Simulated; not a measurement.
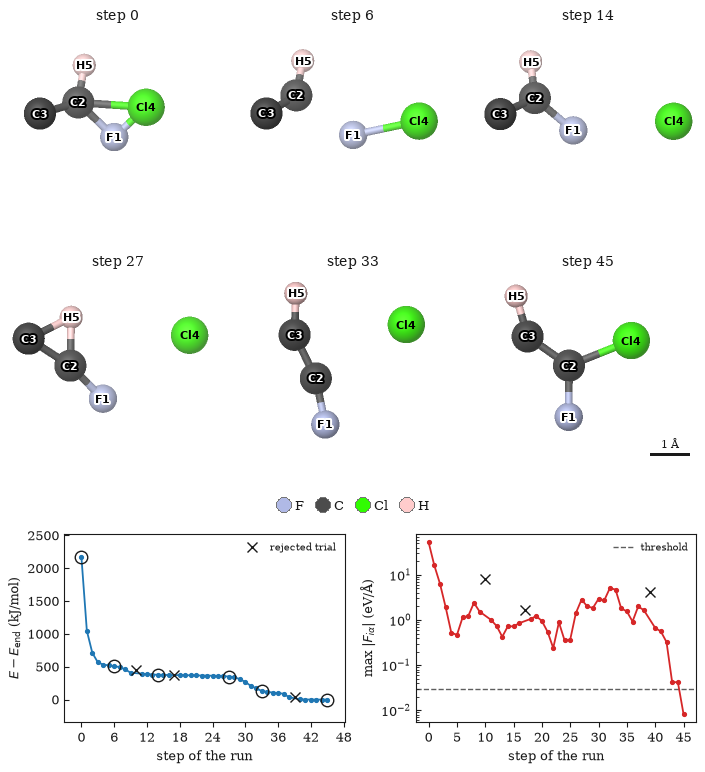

Frames of a relaxation of C$_{2}$HClF (multiplicity 2), marked on the history of the run. Style: ball-and-stick. Shown at a tilt.



Theory: UKS PBE-D4/def2-SVP. (force threshold 0.03 eV/Å; at most 250 steps)

Describe the path.

Over 42 accepted moves (45 points after the start) the energy falls by 2177.8 kJ/mol. The largest force component goes from 52 to 0.0083 eV/Å. The line search rejected the trial steps at points 10, 17, 39 of the run, counted from 0. The largest move after the best rigid fit is that of H5, 1.21 Å. Largest moves by element: H 1.21 Å, C 1.06 Å, F 1.00 Å, Cl 0.52 Å. Some distances before and after: F1–Cl4 1.162 → 2.567 Å, Cl4–H5 1.988 → 3.219 Å, C2–H5 1.087 → 2.273 Å, C3–H5 2.126 → 1.091 Å. New bonds form, among them: C3–H5 (2.13 → 1.09 Å). Bonds break, among them: C2–H5 (1.09 → 2.27 Å), F1–Cl4 (1.16 → 2.57 Å). Among the angles between lasting bonds that change: F1–C2–Cl4 41.0° → 112.0°, C3–C2–Cl4 139.7° → 123.1°, F1–C2–C3 121.8° → 124.8°. From step 0 to 6: Cl4 moves most (1.06 Å), energy −1669.1 kJ/mol. From step 6 to 14: Cl4 moves most (0.51 Å), energy −131.5 kJ/mol. From step 14 to 27: C3 moves most (0.84 Å), energy −25.8 kJ/mol. From step 27 to 33: C3 moves most (0.89 Å), energy −221.8 kJ/mol. From step 33 to 45: Cl4 moves most (0.57 Å), energy −129.7 kJ/mol.

| step | E − E(0), kJ/mol | largest force component, eV/Å | note |
| --- | --- | --- | --- |
| 0 | 0.00 | 52.4906 |  |
| 1 | -1129.90 | 16.2421 |  |
| 2 | -1465.81 | 6.3929 |  |
| 3 | -1609.10 | 1.9382 |  |
| 4 | -1645.55 | 0.5260 |  |
| 5 | -1656.20 | 0.4666 |  |
| 6 | -1669.06 | 1.1426 |  |
| 7 | -1682.19 | 1.2257 |  |
| 8 | -1715.86 | 2.4036 |  |
| 9 | -1768.86 | 1.5343 |  |
| 10 | -1728.97 | 8.0018 | rejected |
| 12 | -1790.40 | 0.7382 |  |
| 14 | -1800.54 | 0.7308 |  |
| 16 | -1804.48 | 0.8505 |  |
| 17 | -1804.30 | 1.6588 | rejected |
| 19 | -1806.35 | 1.2263 |  |
| 21 | -1809.36 | 0.5492 |  |
| 23 | -1812.32 | 0.8862 |  |
| 25 | -1816.06 | 0.3692 |  |
| 27 | -1826.32 | 2.8311 |  |
| 28 | -1836.84 | 2.0033 |  |
| 30 | -1909.71 | 2.9313 |  |
| 32 | -2005.93 | 5.0886 |  |
| 34 | -2058.50 | 1.8059 |  |
| 36 | -2077.80 | 0.9252 |  |
| 38 | -2141.27 | 1.6490 |  |
| 39 | -2137.43 | 4.1448 | rejected |
| 41 | -2176.46 | 0.5577 |  |
| 43 | -2177.78 | 0.0415 |  |
| 45 | -2177.84 | 0.0083 |  |

A run of the calculation behind this (5 atoms in its input) took 2 min (wall time) on 2 threads of Intel Xeon Platinum 8259CL. Command: `dft run in.yaml --threads 2 --pin off --events-out ev --progress --plain --max-ram 4352MiB`. The host was shared with other jobs. The program was a development build.
